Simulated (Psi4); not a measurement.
GaH₂ClO: molecular dynamics (part 1 of 2)

System: GaH₂ClO, SMILES [OH][GaH][Cl].
Method: B3LYP/6-31G*, RKS, dispersion D4 (Psi4 1.11).

The geometry comes from this level: PBE0-D4/def2-TZVP.

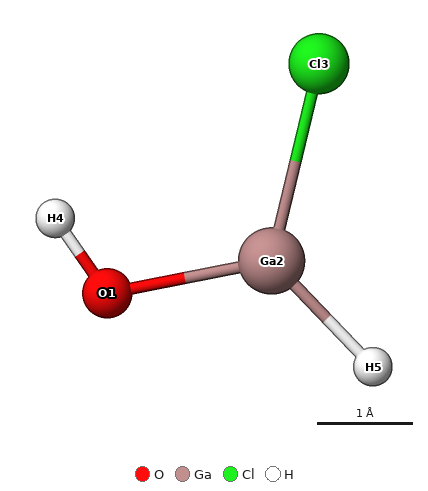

*The starting structure (ball-and-stick view, seen on its broad side; atoms are numbered from 1 in the order of the input). Sticks mark near contacts.*

Bond lengths as drawn: Cl–Ga 2.14 Å, Ga–H 1.54 Å, Ga–O 1.77 Å and H–O 0.96 Å.

## Input file (run.py)
```python
import numpy as np
from ase.calculators.psi4 import Psi4
from ase.io import read
from ase import units
from ase.md.velocitydistribution import MaxwellBoltzmannDistribution, Stationary
from ase.md.verlet import VelocityVerlet

atoms = read('clgah2o.xyz')
calc = Psi4(atoms=atoms, method='b3lyp-d4', basis='6-31G*', memory='1600MB', num_threads=1, charge=0, multiplicity=1, label='clgah2o')
calc.psi4.set_options({'df_basis_scf': 'def2-universal-jkfit'})
atoms.calc = calc

MaxwellBoltzmannDistribution(atoms, temperature_K=100.0, rng=np.random.default_rng(507))
Stationary(atoms)
dyn = VelocityVerlet(atoms, 1.0 * units.fs)
def show():
    ep, ek = atoms.get_potential_energy(), atoms.get_kinetic_energy()
    print(f'step {dyn.nsteps:3d}  Epot {ep:14.6f}  Ekin {ek:9.6f}  Etot {ep + ek:14.6f} eV  T {atoms.get_temperature():7.1f} K')
dyn.attach(show)
dyn.run(25)
```

## File clgah2o.xyz
```
5
ClGaH2O
O     -1.152400     0.516000    -0.496900
Ga     0.470000     0.208100     0.146200
Cl     0.927500    -1.856600     0.504600
H     -1.672300    -0.281800    -0.622300
H      1.477200     1.340600     0.426900
```

Hardware: 1 thread of Intel Xeon (Sapphire Rapids), 32 GiB of memory available, shared host.

Launch command:
```bash
python run.py
```

## Log
```
gradient() will perform analytic gradient computation.

   => Loading Basis Set <=

    Name: 6-31G*
    Role: ORBITAL
    Keyword: BASIS

   => B3LYP-D4(BJ,EEQ)ATM: Empirical Dispersion <=

        a1 =       0.408680
        a2 =       4.538071
       alp =      16.000000
        s6 =       1.000000
        s8 =       2.029294
        s9 =       1.000000
        ga =       3.000000
        gc =       2.000000
        wf =       6.000000

         ---------------------------------------------------------
                                   SCF
                              RKS Reference
                        1 Threads,   1525 MiB Core
         ---------------------------------------------------------

  ==> Geometry <==

    Molecular point group: c1
    Full point group: C1

    Geometry (in Angstrom), charge = 0, multiplicity = 1:

       Center              X                  Y                   Z               Mass
    ------------   -----------------  -----------------  -----------------  -----------------
         O           -1.529483274902     0.948039921680    -0.606250251616    15.994914619570
         GA           0.121598598466     0.555327083780    -0.012059650521    68.925573500000
         CL           0.484011494933    -1.580396092460     0.317707942941    34.968852682000
         H           -2.019474701007     0.176331245349    -0.921651703593     1.007825032230
         H            1.183391672967     1.634084992873     0.344425604847     1.007825032230

  Running in c1 symmetry.

  Rotational constants: A =      0.49241  B =      0.10943  C =      0.08958 [cm^-1]
  Rotational constants: A =  14762.18683  B =   3280.64311  C =   2685.42672 [MHz]
  Nuclear repulsion =  250.584240547668003

  Charge       = 0
  Multiplicity = 1
  Electrons    = 58
  Nalpha       = 29
  Nbeta        = 29

  ==> Algorithm <==

  SCF Algorithm Type is DF.
  DIIS enabled.
  MOM disabled.
  Fractional occupation disabled.
  Guess Type is SAD.
  Energy threshold   = 1.00e-08
  Density threshold  = 1.00e-08
  Integral threshold = 1.00e-12

  ==> Primary Basis <==

  Basis Set: 6-31G*
    Blend: 6-31G*
    Number of shells: 30
    Number of basis functions: 73
    Number of Cartesian functions: 73
    Spherical Harmonics?: false
    Max angular momentum: 2

  ==> DFT Potential <==

   => LibXC <=

    Version 7.1.2

   => Composite Functional: B3LYP-D4BJEEQATM <=

    B3LYP-d4bjeeqatm Hyb-GGA Exchange-Correlation Functional

    Deriv               =              1
    GGA                 =           TRUE
    Meta                =          FALSE

    Exchange Hybrid     =           TRUE
    MP2 Hybrid          =          FALSE

   => Exchange Functionals <=

    0.0800   Slater exchange
    0.7200         Becke 88

   => Exact (HF) Exchange <=

    0.2000               HF

   => Correlation Functionals <=

    0.1900   Vosko, Wilk & Nusair (VWN5_RPA)
    0.8100   Lee, Yang & Parr

   => LibXC Density Thresholds  <==

    XC_HYB_GGA_XC_B3LYP:  1.00E-15

   => Molecular Quadrature <=

    Radial Scheme          =       TREUTLER
    Pruning Scheme         =           NONE
    Nuclear Scheme         =       TREUTLER

    Blocking Scheme        =         OCTREE
    BS radius alpha        =              1
    Pruning alpha          =              1
    Radial Points          =             75
    Spherical Points       =            302
    Total Points           =         109143
    Total Blocks           =            882
    Max Points             =            256
    Max Functions          =             71
    Weights Tolerance      =       1.00E-15

   => Loading Basis Set <=

    Name: DEF2-UNIVERSAL-JKFIT
    Role: JKFIT
    Keyword: DF_BASIS_SCF

  ==> Integral Setup <==

  DFHelper Memory: AOs need 0.031 GiB; user supplied 0.945 GiB.
  SCF_SUBTYPE=INCORE selected. In-core MEM_DF algorithm will be used.
  Using in-core AOs.

  ==> MemDFJK: Density-Fitted J/K Matrices <==

    J tasked:                   Yes
    K tasked:                   Yes
    wK tasked:                   No
    Memory [MiB]:               967
    Algorithm:                 Core
    Schwarz Cutoff:           1E-12
    Mask sparsity (%):       1.9141
    Fitting Condition:        1E-10

   => Auxiliary Basis Set <=

  Basis Set: DEF2-UNIVERSAL-JKFIT
    Blend: DEF2-UNIVERSAL-JKFIT
    Number of shells: 135
    Number of basis functions: 659
    Number of Cartesian functions: 659
    Spherical Harmonics?: false
    Max angular momentum: 5

  Cached 100.0% of DFT collocation blocks in 0.173 [GiB].

  Minimum eigenvalue in the overlap matrix is 6.7998983999E-04.
  Reciprocal condition number of the overlap matrix is 1.1283038054E-04.
    Using symmetric orthogonalization.

  ==> Pre-Iterations <==

  SCF Guess: Superposition of Atomic Densities via on-the-fly atomic UHF (no occupation information).

   -------------------------
    Irrep   Nso     Nmo
   -------------------------
     A         73      73
   -------------------------
    Total      73      73
   -------------------------

  ==> Iterations <==

                           Total Energy        Delta E     RMS |[F,P]|

   @DF-RKS iter SAD: -2457.78794029882647   -2.45779e+03   0.00000e+00
   @DF-RKS iter   1: -2459.15977325436506   -1.37183e+00   4.38966e-02 DIIS/ADIIS
   @DF-RKS iter   2: -2411.45680211190711    4.77030e+01   1.11036e-01 ADIIS
   @DF-RKS iter   3: -2459.05173508226426   -4.75949e+01   5.02510e-02 DIIS/ADIIS
   @DF-RKS iter   4: -2461.28763222198359   -2.23590e+00   4.24010e-03 DIIS/ADIIS
   @DF-RKS iter   5: -2461.20722546635579    8.04068e-02   7.43356e-03 DIIS/ADIIS
   @DF-RKS iter   6: -2461.32778336215597   -1.20558e-01   3.74555e-04 DIIS/ADIIS
   @DF-RKS iter   7: -2461.32821864913421   -4.35287e-04   1.58273e-04 DIIS/ADIIS
   @DF-RKS iter   8: -2461.32827331499402   -5.46659e-05   3.97258e-05 DIIS
   @DF-RKS iter   9: -2461.32827781901415   -4.50402e-06   8.75213e-06 DIIS
   @DF-RKS iter  10: -2461.32827806554360   -2.46529e-07   1.00165e-06 DIIS
   @DF-RKS iter  11: -2461.32827806840032   -2.85672e-09   2.22705e-07 DIIS
   @DF-RKS iter  12: -2461.32827806852993   -1.29603e-10   3.27824e-08 DIIS
   @DF-RKS iter  13: -2461.32827806853811   -8.18545e-12   3.36630e-09 DIIS
  Energy and wave function converged.

  ==> Post-Iterations <==

   Electrons on quadrature grid:
      Ntotal   =   57.9999785762 ; deviation = -2.142e-05

    Orbital Energies [Eh]
    ---------------------

    Doubly Occupied:

       1A   -372.608167     2A   -101.532623     3A    -45.991226
       4A    -40.748977     5A    -40.745606     6A    -40.744298
       7A    -19.162539     8A     -9.449781     9A     -7.210647
      10A     -7.205764    11A     -7.204972    12A     -5.560197
      13A     -3.847458    14A     -3.840695    15A     -3.837280
      16A     -0.994735    17A     -0.884246    18A     -0.877034
      19A     -0.874814    20A     -0.874097    21A     -0.864607
      22A     -0.795296    23A     -0.512439    24A     -0.434993
      25A     -0.368725    26A     -0.343269    27A     -0.334362
      28A     -0.315613    29A     -0.312785

    Virtual:

      30A     -0.055794    31A     -0.037830    32A      0.021303
      33A      0.057799    34A      0.077028    35A      0.123672
      36A      0.165329    37A      0.169579    38A      0.204559
      39A      0.363894    40A      0.372895    41A      0.433725
      42A      0.470702    43A      0.493506    44A      0.516363
      45A      0.551072    46A      0.579380    47A      0.663457
      48A      0.856358    49A      0.879567    50A      0.880192
      51A      0.904966    52A      0.920032    53A      0.953420
      54A      0.966642    55A      0.972844    56A      1.105432
      57A      1.181677    58A      1.248132    59A      1.400639
      60A      1.753316    61A      1.865973    62A      1.894275
      63A      2.114739    64A      2.427902    65A      2.800466
      66A      2.829324    67A      2.883821    68A      2.961429
      69A      3.023933    70A      3.256144    71A      3.726355
      72A      4.261120    73A     73.800621

    Final Occupation by Irrep:
              A
    DOCC [    29 ]
    NA   [    29 ]
    NB   [    29 ]

  @DF-RKS Final Energy: -2461.32827806853811

   => Energetics <=

    Nuclear Repulsion Energy =            250.5842405476680028
    One-Electron Energy =               -3922.8135786081793412
    Two-Electron Energy =                1301.6169017354693551
    DFT Exchange-Correlation Energy =     -90.7104164789805338
    Empirical Dispersion Energy =          -0.0054252645148642
    VV10 Nonlocal Energy =                  0.0000000000000000
    Total Energy =                      -2461.3282780685376565

Computation Completed

Properties will be evaluated at   0.000000,   0.000000,   0.000000 [a0]

Properties computed using the SCF density matrix

 Multipole Moments:

 ------------------------------------------------------------------------------------
     Multipole            Electronic (a.u.)      Nuclear  (a.u.)        Total (a.u.)
 ------------------------------------------------------------------------------------

 L = 1.  Multiply by 2.5417464519 to convert [e a0] to [Debye]
 Dipole X            :          2.0504074           -2.0299386            0.0204688
 Dipole Y            :          0.7606802           -0.4853920            0.2752882
 Dipole Z            :          0.5616069           -0.7559703           -0.1943633
 Magnitude           :                                                    0.3376088

 ------------------------------------------------------------------------------------

	total time  =          3 seconds =       0.05 minutes

         ------------------------------------------------------------
                                   SCF GRAD
         ------------------------------------------------------------

  ==> Geometry <==

    Molecular point group: c1
    Full point group: C1

    Geometry (in Angstrom), charge = 0, multiplicity = 1:

       Center              X                  Y                   Z               Mass
    ------------   -----------------  -----------------  -----------------  -----------------
         O           -1.529483274902     0.948039921680    -0.606250251616    15.994914619570
         GA           0.121598598466     0.555327083780    -0.012059650521    68.925573500000
         CL           0.484011494933    -1.580396092460     0.317707942941    34.968852682000
         H           -2.019474701007     0.176331245349    -0.921651703593     1.007825032230
         H            1.183391672967     1.634084992873     0.344425604847     1.007825032230

  Nuclear repulsion =  250.584240547668003

  ==> Basis Set <==

  Basis Set: 6-31G*
    Blend: 6-31G*
    Number of shells: 30
    Number of basis functions: 73
    Number of Cartesian functions: 73
    Spherical Harmonics?: false
    Max angular momentum: 2

  ==> DFJKGrad: Density-Fitted SCF Gradients <==

    Gradient:                    1
    J tasked:                  Yes
    K tasked:                  Yes
    wK tasked:                  No
    Integrals threads:           1
    Memory [MiB]:             1144
    Schwarz Cutoff:          1E-12
    Fitting Condition:       1E-10

   => Auxiliary Basis Set <=

  Basis Set: DEF2-UNIVERSAL-JKFIT
    Blend: DEF2-UNIVERSAL-JKFIT
    Number of shells: 135
    Number of basis functions: 659
    Number of Cartesian functions: 659
    Spherical Harmonics?: false
    Max angular momentum: 5

  ==> DFT Potential <==

   => LibXC <=

    Version 7.1.2

   => Composite Functional: B3LYP-D4BJEEQATM <=

    B3LYP-d4bjeeqatm Hyb-GGA Exchange-Correlation Functional

    Deriv               =              1
    GGA                 =           TRUE
    Meta                =          FALSE

    Exchange Hybrid     =           TRUE
    MP2 Hybrid          =          FALSE

   => Exchange Functionals <=

    0.0800   Slater exchange
    0.7200         Becke 88

   => Exact (HF) Exchange <=

    0.2000               HF

   => Correlation Functionals <=

    0.1900   Vosko, Wilk & Nusair (VWN5_RPA)
    0.8100   Lee, Yang & Parr

   => LibXC Density Thresholds  <==

    XC_HYB_GGA_XC_B3LYP:  1.00E-15

   => Molecular Quadrature <=

    Radial Scheme          =       TREUTLER
    Pruning Scheme         =           NONE
    Nuclear Scheme         =       TREUTLER

    Blocking Scheme        =         OCTREE
    BS radius alpha        =              1
    Pruning alpha          =              1
    Radial Points          =             75
    Spherical Points       =            302
    Total Points           =         109143
    Total Blocks           =            882
    Max Points             =            256
    Max Functions          =             71
    Weights Tolerance      =       1.00E-15

  -Total Gradient:
     Atom            X                  Y                   Z
    ------   -----------------  -----------------  -----------------
       1       -0.007911454710    -0.004059760418    -0.000282628572
       2        0.005542698224     0.002959317105    -0.001238351108
       3       -0.000177822648    -0.004368161679     0.001591866230
       4        0.000626164093     0.003722705316    -0.001253967248
       5        0.001997715582     0.001629659431     0.001154425596

	total time  =          1 seconds =       0.02 minutes
```

## Standard output
```
step   0  Epot  -66976.161482  Ekin  0.075685  Etot  -66976.085797 eV  T   117.1 K
step   1  Epot  -66976.162161  Ekin  0.076400  Etot  -66976.085761 eV  T   118.2 K
step   2  Epot  -66976.163904  Ekin  0.077907  Etot  -66976.085997 eV  T   120.5 K
step   3  Epot  -66976.163762  Ekin  0.077720  Etot  -66976.086042 eV  T   120.3 K
step   4  Epot  -66976.161336  Ekin  0.075502  Etot  -66976.085834 eV  T   116.8 K
step   5  Epot  -66976.159804  Ekin  0.074048  Etot  -66976.085756 eV  T   114.6 K
step   6  Epot  -66976.160524  Ekin  0.074543  Etot  -66976.085981 eV  T   115.3 K
step   7  Epot  -66976.160510  Ekin  0.074295  Etot  -66976.086215 eV  T   115.0 K
step   8  Epot  -66976.156755  Ekin  0.070652  Etot  -66976.086103 eV  T   109.3 K
step   9  Epot  -66976.151211  Ekin  0.065368  Etot  -66976.085843 eV  T   101.1 K
step  10  Epot  -66976.147889  Ekin  0.061983  Etot  -66976.085906 eV  T    95.9 K
step  11  Epot  -66976.146431  Ekin  0.060288  Etot  -66976.086143 eV  T    93.3 K
step  12  Epot  -66976.144010  Ekin  0.057884  Etot  -66976.086126 eV  T    89.6 K
step  13  Epot  -66976.141244  Ekin  0.055296  Etot  -66976.085948 eV  T    85.6 K
step  14  Epot  -66976.141083  Ekin  0.055105  Etot  -66976.085978 eV  T    85.3 K
step  15  Epot  -66976.143564  Ekin  0.057302  Etot  -66976.086262 eV  T    88.7 K
```

Timing: the Psi4 run behind this (5 atoms in its input) took 1.8 min (wall time) on one thread of Intel Xeon Platinum 8488C (Sapphire Rapids). The machine was shared with other jobs.
